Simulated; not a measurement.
Run report: CH6FOSn, molecular dynamics (part 3 of 3)

Continued. System: CH6FOSn, multiplicity 2. Method: UKS PBE-D4/def2-mTZVP. It belongs to a series of runs on one base structure; here: dynamics from the highest image of the converged band.

Geometry of the input (Å):
```
Sn 0.0365  0.0120  0.2176
H  -0.2104  -0.6594  2.0440
C  2.0228  0.0214  -0.5746
H  2.4022  -1.0071  -0.5648
H  2.0144  0.3945  -1.6064
H  2.6596  0.6588  0.0485
H  -1.1073  1.2625  -0.1117
O  -0.6823  -1.7298  -0.5417
H  -1.6210  -1.8699  -0.3109
F  0.5229  0.6723  2.2536
```

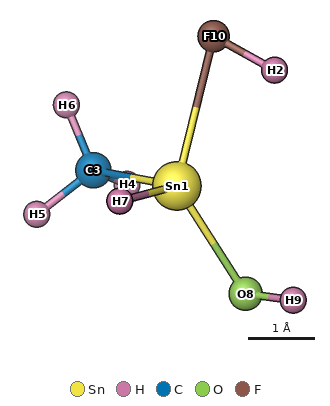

*The geometry at step 67 of the log (ball-and-stick view, seen at a tilt; atoms are numbered from 1 in the order of the input).*

Output, continued:
```
md step   197: t =    98.50 fs  T =   866.0 K  F+E_penalty+E_count = -11725.20108696 eV  E_kin = 0.895565 eV  conserved = -11724.30552205 eV  (35 SCF iters, 3 dispersion substeps)
md step   198: t =    99.00 fs  T =   733.9 K  F+E_penalty+E_count = -11725.06171696 eV  E_kin = 0.758948 eV  conserved = -11724.30276900 eV  (35 SCF iters, 3 dispersion substeps)
md step   199: t =    99.50 fs  T =   626.8 K  F+E_penalty+E_count = -11724.94943752 eV  E_kin = 0.648128 eV  conserved = -11724.30130963 eV  (34 SCF iters, 3 dispersion substeps)
these checks for a lower state are left out or cut short: starts, cluster_reference, orbital_swaps, neighbouring_geometries, increment
1120 factors; their error is unknown
mean field -11724.74133684 eV, -430.8762968138 hartree, gradient 2.5e-5 eV, S^2 0.751255; 0 other end points of the search recorded, 0 dependent functions left out
the calculation of the forces begins
reference -11724.74139247 eV, -430.8762988582 hartree; 26, 25 occupied and 90, 91 virtual orbitals, 1120 factors
1120 factors; their error is unknown
mean field evaluation 1632: about -11724.7775 eV, gradient 9.1e-1 eV
mean field -11724.74133684 eV, -430.8762968138 hartree, gradient 2.9e-5 eV, S^2 0.751255; 1 other end points of the search recorded, 0 dependent functions left out
the calculation of the forces begins
reference -11724.74139247 eV, -430.8762988582 hartree; 26, 25 occupied and 90, 91 virtual orbitals, 1120 factors
md step   200: t =   100.00 fs  T =   567.4 K  F+E_penalty+E_count = -11724.88741825 eV  E_kin = 0.586712 eV  conserved = -11724.30070653 eV  (35 SCF iters, 3 dispersion substeps)
```

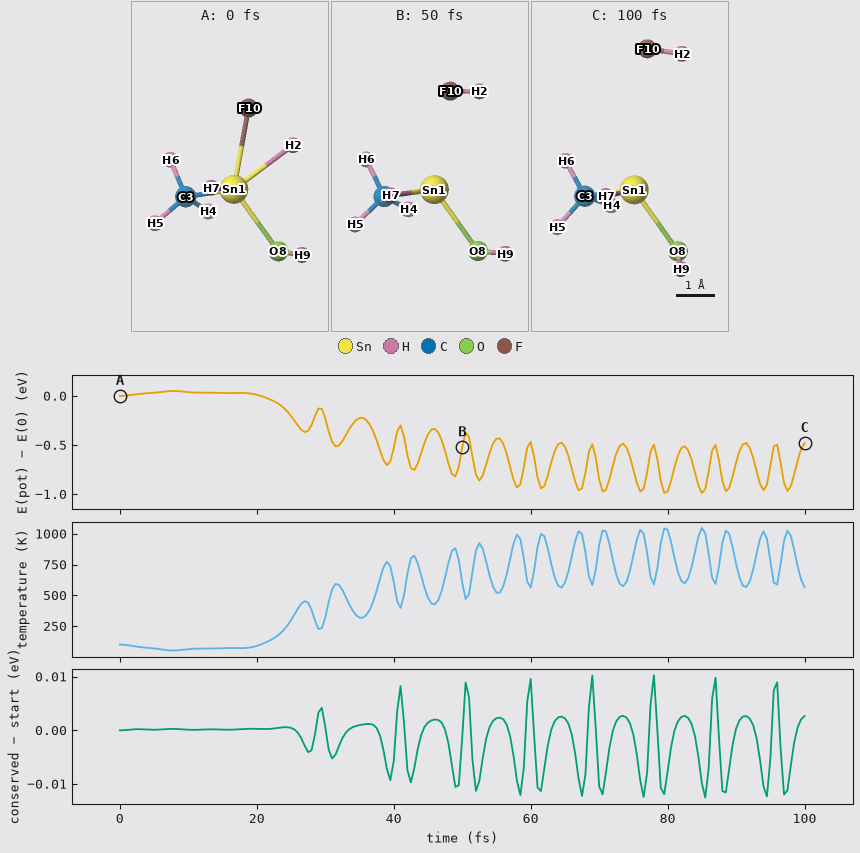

*Frames of the molecular dynamics (ball-and-stick, seen at a tilt) above the curves, on which the letters mark them.*

The trajectory kept here has 201 frames over 100 fs. The temperature starts at 100 K, ranges from 52 to 1047 K and averages 780 K over the second half. The potential energy ends 0.481 eV below its first value. The conserved quantity stays within 0.023 eV. After an unweighted best fit of the last frame on the first, the root-mean-square displacement is 0.87 Å, and H2 has moved furthest (1.89 Å).

```
Total energy: -11724.88747388 eV, -430.8816672509 hartree
Atom 0 at    -0.052096    -0.062972     0.034778 Å, force    -0.113952     0.548221     0.426081 eV/Å
Atom 1 at     0.028832     0.682992     3.783918 Å, force     4.341757     1.996690    -1.208414 eV/Å
Atom 2 at     2.045019     0.011700    -0.523746 Å, force    -0.156016    -0.556176    -0.364515 eV/Å
Atom 3 at     2.400786    -1.004022    -0.276498 Å, force     0.190865     0.303718    -0.081089 eV/Å
Atom 4 at     2.173296     0.205469    -1.602158 Å, force    -0.113232    -0.064124     0.160290 eV/Å
Atom 5 at     2.552830     0.769633     0.055636 Å, force     0.313414     0.239991     0.311745 eV/Å
Atom 6 at    -1.107981     1.156332    -0.694379 Å, force     0.048307     0.023143    -0.080519 eV/Å
Atom 7 at    -0.634460    -1.800748    -0.770740 Å, force    -0.318326    -0.368673    -0.470917 eV/Å
Atom 8 at    -1.480138    -1.688561    -1.255059 Å, force     0.144309    -0.111455     0.187821 eV/Å
Atom 9 at     0.999562     1.135683     3.529366 Å, force    -4.337128    -2.011334     1.119517 eV/Å
Dipole moment:    -0.291755     0.106925     0.074997 e Å
```

Trajectory as extended XYZ (Å, eV, eV/Å), 10 of the 201 frames kept, from step=0 to step=200:
```
10
Properties=species:S:1:pos:R:3:forces:R:3 step=0 time_fs=0.0 energy=-11724.40677 temperature=100.0
Sn    0.0365    0.0120    0.2176    0.0071   0.0192  -0.0189
H    -0.2104   -0.6594    2.0440   -0.0136  -0.0009   0.0111
C     2.0228    0.0214   -0.5746   -0.0049   0.0064   0.0001
H     2.4022   -1.0071   -0.5648    0.0026  -0.0020  -0.0060
H     2.0144    0.3945   -1.6064    0.0030  -0.0017   0.0040
H     2.6596    0.6588    0.0485   -0.0037   0.0024   0.0041
H    -1.1073    1.2625   -0.1117    0.0045  -0.0048   0.0035
O    -0.6823   -1.7298   -0.5417   -0.0050  -0.0160  -0.0020
H    -1.6210   -1.8699   -0.3109   -0.0021  -0.0022   0.0006
F     0.5229    0.6723    2.2536    0.0121  -0.0004   0.0033
10
Properties=species:S:1:pos:R:3:forces:R:3 step=22 time_fs=11.0 energy=-11724.37260 temperature=67.0
Sn    0.0379    0.0126    0.2144   -0.5530  -0.2371  -0.3322
H    -0.3450   -0.4712    2.0130    0.0733  -0.0146   0.2464
C     2.0106    0.0332   -0.5687    0.3146  -0.2950  -0.1869
H     2.3761   -1.0028   -0.5376    0.0288   0.0430   0.0026
H     2.0451    0.3705   -1.6126   -0.1502   0.0342   0.0140
H     2.6739    0.6619    0.0313   -0.0589   0.0743   0.1345
H    -1.0873    1.2894   -0.0981    0.0288  -0.0185  -0.0628
O    -0.6977   -1.7573   -0.5644    0.0633   0.2617   0.1707
H    -1.6065   -1.9899   -0.2715    0.2751   0.2256  -0.0160
F     0.5395    0.6806    2.2874   -0.0218  -0.0735   0.0298
10
Properties=species:S:1:pos:R:3:forces:R:3 step=44 time_fs=22.0 energy=-11724.44428 temperature=136.5
Sn    0.0343    0.0104    0.2085   -0.5924  -0.7239  -0.3527
H    -0.3549   -0.2535    2.1913    0.5892   0.4906  -0.0307
C     2.0223    0.0287   -0.5706   -0.2878  -0.1772   0.0654
H     2.4070   -0.9986   -0.5224    0.0453   0.1199  -0.0861
H     1.9689    0.3845   -1.6072    0.2068  -0.0053   0.0369
H     2.6044    0.6923    0.0689    0.2431   0.1214  -0.0621
H    -1.0499    1.3116   -0.1496   -0.0036   0.0659  -0.0681
O    -0.6932   -1.7615   -0.5793    0.0765   0.4542   0.3052
H    -1.5662   -1.9621   -0.1812    0.1040   0.0127  -0.1150
F     0.5532    0.6834    2.3235   -0.3810  -0.3583   0.3072
10
Properties=species:S:1:pos:R:3:forces:R:3 step=67 time_fs=33.5 energy=-11724.74526 temperature=427.5
Sn    0.0238    0.0008    0.1958   -0.4692  -0.0512  -0.4828
H    -0.2820    0.0068    2.5625    1.9534   1.5055  -0.5789
C     2.0274    0.0298   -0.5662    0.3688  -0.0730  -0.5234
H     2.4970   -0.9671   -0.5549   -0.2347   0.0820   0.1125
H     2.0464    0.3922   -1.6064   -0.1985  -0.0895  -0.0031
H     2.6563    0.7172   -0.0067    0.1271   0.1831   0.3837
H    -0.9673    1.3992   -0.3109    0.2153  -0.2339   0.0336
O    -0.6762   -1.7367   -0.5825    0.1478  -0.0166  -0.1684
H    -1.5283   -1.9317   -0.1599   -0.2958  -0.1596  -0.0016
F     0.5791    0.6989    2.3962   -1.6142  -1.1468   1.2283
10
Properties=species:S:1:pos:R:3:forces:R:3 step=89 time_fs=44.5 energy=-11724.88318 temperature=561.3
Sn    0.0095   -0.0112    0.1760    0.3248   0.5092  -0.0174
H    -0.2055    0.1861    2.9522    2.7850   1.8415  -1.5763
C     2.0635    0.0506   -0.5820   -0.4741  -0.8222   0.0319
H     2.4520   -0.9793   -0.4996    0.0474   0.2207  -0.1202
H     2.0273    0.3558   -1.6376    0.1135   0.0637   0.1162
H     2.6697    0.7108    0.0279    0.2119   0.3371   0.0835
H    -0.7629    1.4068   -0.5220   -0.2261   0.0622  -0.0288
O    -0.6666   -1.7231   -0.5957   -0.1150  -0.6505  -0.4423
H    -1.5436   -1.9810   -0.2620   -0.1123   0.0338   0.0002
F     0.6261    0.7447    2.5339   -2.5551  -1.5957   1.9531
10
Properties=species:S:1:pos:R:3:forces:R:3 step=111 time_fs=55.5 energy=-11724.84098 temperature=522.2
Sn   -0.0030   -0.0186    0.1539    0.2842   0.5651  -0.3661
H    -0.1511    0.3295    3.2508    3.4643   1.9631  -2.3321
C     2.0791    0.0438   -0.5800   -0.3316  -0.5621  -0.1967
H     2.5181   -0.9684   -0.5117   -0.0152   0.3133  -0.0068
H     2.0671    0.3771   -1.6307   -0.1227  -0.1357   0.0730
H     2.6619    0.7618   -0.0138    0.2211   0.1707   0.3594
H    -0.7224    1.3839   -0.7262   -0.1145  -0.2145   0.2109
O    -0.6694   -1.7543   -0.6374   -0.3074  -0.4119  -0.1148
H    -1.5986   -1.9734   -0.4071    0.2762   0.1682  -0.0783
F     0.6898    0.8099    2.7108   -3.3546  -1.8563   2.4515
10
Properties=species:S:1:pos:R:3:forces:R:3 step=133 time_fs=66.5 energy=-11725.28043 temperature=940.7
Sn   -0.0129   -0.0222    0.1283    0.1988  -0.6578  -0.3159
H    -0.0182    0.5000    3.4217    2.0502   0.9925  -1.4009
C     2.0768    0.0262   -0.5661   -0.0211  -0.3479  -0.2766
H     2.6405   -0.9227   -0.5136   -0.4418   0.0480   0.0659
H     2.0270    0.3462   -1.6212    0.0504   0.0127   0.1422
H     2.6292    0.7563    0.0163    0.1433   0.4024   0.1667
H    -0.8468    1.2365   -0.7860   -0.1060   0.1311  -0.0016
O    -0.6754   -1.8090   -0.6924   -0.1187   0.3810   0.2696
H    -1.6490   -1.8676   -0.5761    0.2342  -0.0263  -0.1018
F     0.7575    0.8826    2.9094   -1.9893  -0.9357   1.4525
10
Properties=species:S:1:pos:R:3:forces:R:3 step=156 time_fs=78.0 energy=-11724.90145 temperature=588.3
Sn   -0.0221   -0.0314    0.0978   -0.4757  -0.6424  -0.3057
H     0.1667    0.6682    3.5147   -7.8442  -3.5057   4.5672
C     2.0709    0.0213   -0.5483   -0.6245  -0.3034  -0.4504
H     2.4999   -0.9854   -0.4191    0.0417   0.3110  -0.0262
H     2.0316    0.3207   -1.6082    0.1533  -0.1720   0.0762
H     2.5691    0.7880    0.0244    0.4590   0.2175   0.3464
H    -1.0417    1.1472   -0.7834    0.1413  -0.0054   0.0757
O    -0.6762   -1.8384   -0.7332    0.5002   0.5943   0.3198
H    -1.6420   -1.7917   -0.8352   -0.2278  -0.0254  -0.0437
F     0.8301    0.9630    3.1258    7.8766   3.5314  -4.5593
10
Properties=species:S:1:pos:R:3:forces:R:3 step=178 time_fs=89.0 energy=-11725.34199 temperature=997.6
Sn   -0.0347   -0.0465    0.0661   -0.5136  -0.1904   0.0205
H     0.0860    0.6855    3.6967    1.5142   0.6401  -0.7206
C     2.0372    0.0320   -0.5354    0.4154  -0.9650  -0.3766
H     2.4314   -0.9804   -0.3198   -0.1265   0.1345  -0.1171
H     2.1730    0.2087   -1.6158   -0.1778   0.1105   0.1632
H     2.6474    0.7077    0.0458    0.0799   0.5757   0.2711
H    -1.1216    1.1053   -0.7228    0.0736   0.1001  -0.0326
O    -0.6621   -1.8258   -0.7526    0.4028   0.1771   0.0971
H    -1.5706   -1.7546   -1.0931   -0.1646   0.0594   0.0286
F     0.9151    1.0489    3.3268   -1.5034  -0.6419   0.6663
10
Properties=species:S:1:pos:R:3:forces:R:3 step=200 time_fs=100.0 energy=-11724.88742 temperature=567.4
Sn   -0.0521   -0.0630    0.0348   -0.1140   0.5482   0.4261
H     0.0288    0.6830    3.7839    4.3418   1.9967  -1.2084
C     2.0450    0.0117   -0.5237   -0.1560  -0.5562  -0.3645
H     2.4008   -1.0040   -0.2765    0.1909   0.3037  -0.0811
H     2.1733    0.2055   -1.6022   -0.1132  -0.0641   0.1603
H     2.5528    0.7696    0.0556    0.3134   0.2400   0.3117
H    -1.1080    1.1563   -0.6944    0.0483   0.0231  -0.0805
O    -0.6345   -1.8007   -0.7707   -0.3183  -0.3687  -0.4709
H    -1.4801   -1.6886   -1.2551    0.1443  -0.1115   0.1878
F     0.9996    1.1357    3.5294   -4.3371  -2.0113   1.1195
```

Results in brief:

```json
{"quantity": "outcome", "value": "finished"}
{"quantity": "mean temperature over the second half", "value": "780 K"}
{"quantity": "trajectory", "value": "200 steps, 100 fs"}
{"quantity": "ensemble", "value": "nve"}
{"quantity": "temperature in the input", "value": "100.0 K"}
{"quantity": "time step", "value": "0.5 fs"}
{"quantity": "potential energy (last step)", "value": "−11724.8875 eV"}
{"quantity": "mean-field energy (last step)", "value": "−11724.7414 eV"}
{"quantity": "⟨S²⟩ (last step)", "value": "0.751"}
{"quantity": "largest force (length of the vector) (last step)", "value": "4.929 eV/Å"}
{"quantity": "hardware", "value": "4 threads of Arm Neoverse V2, 24 GiB of memory available, shared host"}
{"quantity": "wall time", "value": "5.7 min (CPU time 22 min)"}
{"quantity": "peak memory", "value": "0.21 GiB"}
```

Remarks:

So short a trajectory is not equilibrated.
